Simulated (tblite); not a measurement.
Geometry relaxation of C₃H₉FSi (part 4 of 4)

The same run, continued: C₃H₉FSi, SMILES C[Si](C)(C)F; GFN2-xTB geometry optimisation, gas phase (tblite 0.8.0). 

Geometry of the input (Å):
```
C  -1.4402  1.0874  0.0078
Si -0.0165  -0.0114  0.0340
C  1.6713  0.6970  0.3166
C  -0.2075  -1.8160  -0.1127
H  -1.2316  2.0140  -0.5324
H  -1.6887  1.4047  1.0436
H  -2.3560  0.6210  -0.4108
H  1.9811  1.1961  -0.6270
H  2.4196  -0.0528  0.5818
H  1.6156  1.5014  1.0776
H  0.6779  -2.3107  -0.5395
H  -1.1185  -2.1199  -0.6502
H  -0.3209  -2.2344  0.9508
F  0.1763  0.0690  -1.7049
```

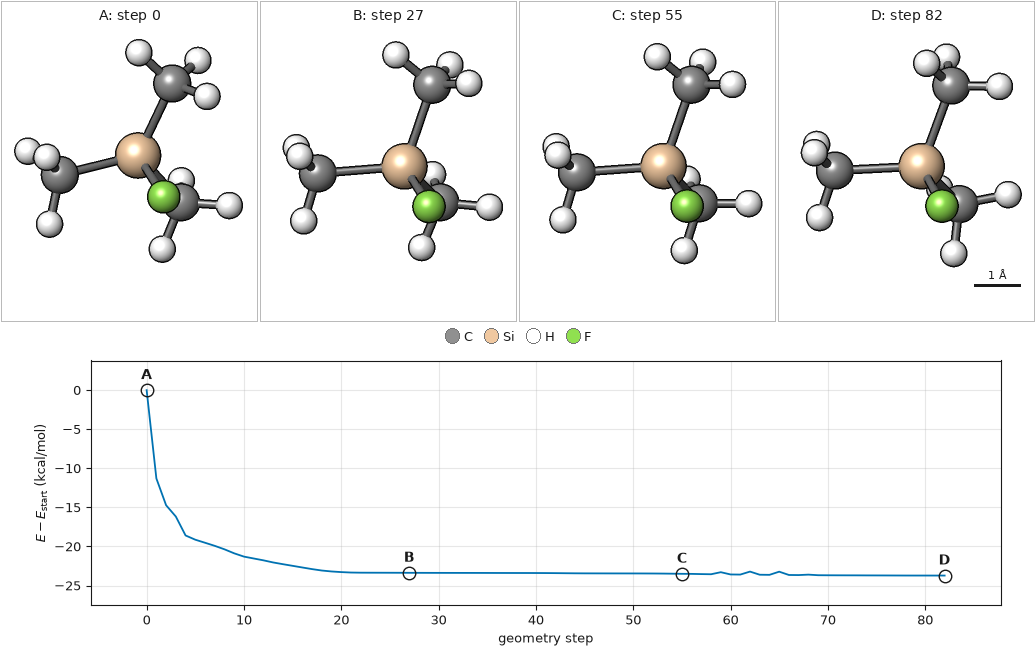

Frames of the relaxation (ball-and-stick view, seen at a tilt) above the curves, on which the letters mark them (steps are counted from 0).

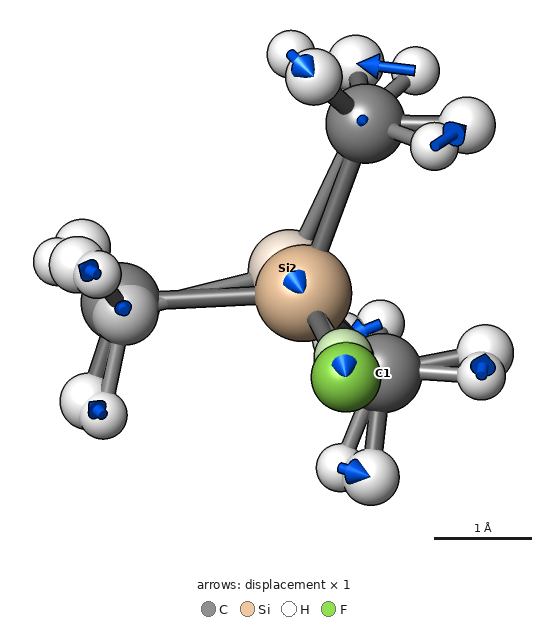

Start (faint) and end (solid) with the displacements as blue arrows, at true length (ball-and-stick view, seen at a tilt). The two geometries are laid on each other by the best rigid fit. The largest move after the best rigid fit is that of H10, 0.62 Å. Largest moves by element: H 0.62 Å, Si 0.48 Å, F 0.37 Å, C 0.18 Å. Among the contacts that change: Si2–F14 1.751 → 1.631 Å, C1–Si2 1.799 → 1.898 Å, Si2–C4 1.821 → 1.897 Å, C4–H13 1.148 → 1.085 Å. Among the angles that change: C4–Si2–F14 88.7° → 106.0°, C3–Si2–F14 91.9° → 106.0°, C1–Si2–F14 92.6° → 106.3°. The energy falls by 23.7 kcal/mol in 82 geometry steps. Largest force component: 3.8 eV/Å at the start, 0.008 eV/Å at the end. (Atoms are counted from 1 in the order of the input.)

Time and hardware: the GFN2-xTB geometry optimisation behind this (14 atoms in its input) took 0.81 s (wall time) on one thread of Arm Neoverse V2. The host was shared with other jobs, which can slow a run.
